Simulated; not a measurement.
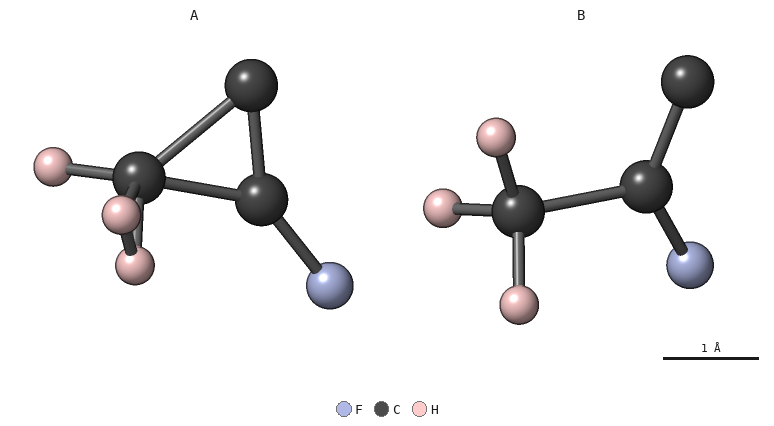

Two geometries of C₃H₃F, drawn at one scale. One is the start of a relaxation, the other its converged end. Style: ball-and-stick. Shown at a tilt.

All numbers below come from RKS PBE-D4/def2-SVP. (force threshold 0.03 eV/Å; at most 250 steps)

> Which of the two is the end point?

Structure B is the relaxed one. The largest move after the best rigid fit is that of an H atom, 0.84 Å. By element the largest moves are H 0.84 Å, C 0.59 Å, F 0.42 Å. Among the contacts that change: H–H 0.729 → 1.796 Å, C–C 1.548 → 2.247 Å, C–C 1.279 → 1.332 Å, C–H 1.060 → 1.110 Å. Bonds break: C–C (1.55 → 2.25 Å). Bond angles that change, for instance: H–C–H 39.6° → 107.7°, C–C–C 68.4° → 104.3°, F–C–C 143.1° → 119.7°. Over 11 geometry steps the energy falls by 354.0 kJ/mol. Largest force component: 8.4 eV/Å at the start, 0.023 eV/Å at the end. The run took 13 s on 2 threads of Intel Xeon Platinum 8259CL @ 2.50GHz (shared host).
